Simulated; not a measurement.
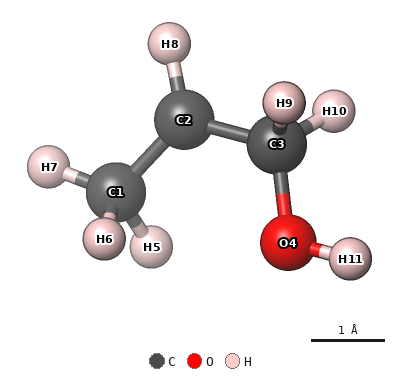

Starting structure of C$_{3}$H$_{7}$O (charge +1). A ball-and-stick model, seen at a tilt.

The run prepares an end point of a later path (torsion) calculation, from a guessed geometry.

Theory: RKS PBE/def2-SVP.

Input
```yaml
crystal:
  periodic: [false, false, false]
  atoms:
    - { symbol: C, position_ang: [-0.68602, 1.23409, -0.26452] }
    - { symbol: C, position_ang: [0.55566, 0.55337, -0.17598] }
    - { symbol: C, position_ang: [0.61435, -0.84653, 0.17183] }
    - { symbol: O, position_ang: [-0.63442, -1.39046, 0.38779] }
    - { symbol: H, position_ang: [-1.35469, 0.67124, -0.93833] }
    - { symbol: H, position_ang: [-1.25106, 1.07258, 0.66977] }
    - { symbol: H, position_ang: [-0.62699, 2.2838, -0.53047] }
    - { symbol: H, position_ang: [1.4957, 1.05952, -0.36518] }
    - { symbol: H, position_ang: [1.29116, -0.94265, 1.04938] }
    - { symbol: H, position_ang: [1.18781, -1.36834, -0.62468] }
    - { symbol: H, position_ang: [-0.5915, -2.32663, 0.62039] }
total_charge: 1
basis:
  gaussian: { orbitals: def2-SVP }
hamiltonian:
  xc: pbe
relax:
  f_tol: 0.015
  max_steps: 40
```

Launched with:
```bash
dft run input.yaml --threads 1 --pin off --max-ram 2048MiB --backend cpu --events-out ev --progress --plain --runs-dir out
```

### What does the optimiser find from here?

H11 moves most after the best rigid fit: 0.060 Å. By element the largest moves are H 0.060 Å, O 0.045 Å, C 0.040 Å. Among the contacts that change: C2–H8 1.084 → 1.108 Å, C3–H10 1.112 → 1.135 Å, C1–H5 1.104 → 1.125 Å, C1–H6 1.104 → 1.125 Å. Among the angles between lasting bonds that change: C2–C3–H9 107.4° → 104.3°, C2–C3–H10 107.7° → 104.6°, O4–C3–H9 113.2° → 116.0°. Over 5 accepted moves (6 points after the start) the energy falls by 7.29 kJ/mol. The largest force component goes from 1.1 to 0.015 eV/Å. The line search rejected the trial step at point 3 of the run. The run took 18 s on 1 thread of Intel(R) Xeon(R) Processor @ 2.70GHz (shared host), peak memory 0.12 GiB.

Step by step:

| step | E − E(0), kJ/mol | largest force component, eV/Å | note |
| --- | --- | --- | --- |
| 0 | 0.00 | 1.0989 |  |
| 1 | -6.08 | 0.5845 |  |
| 2 | -7.21 | 0.1541 |  |
| 3 | -7.18 | 0.1444 | rejected |
| 4 | -7.28 | 0.0394 |  |
| 5 | -7.29 | 0.0183 |  |
| 6 | -7.29 | 0.0149 |  |

Final geometry:

```xyz
11

C    -0.6937    1.2642   -0.2719
C     0.5404    0.5358   -0.1697
C     0.5804   -0.8661    0.1790
O    -0.6468   -1.4318    0.3998
H    -1.3766    0.6918   -0.9587
H    -1.2712    1.1005    0.6796
H    -0.6158    2.3296   -0.5426
H     1.5192    1.0203   -0.3560
H     1.3154   -0.9202    1.0429
H     1.2106   -1.3462   -0.6338
H    -0.5619   -2.3779    0.6315
```

The end point in the same view:

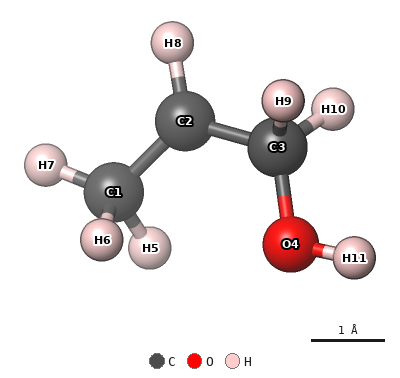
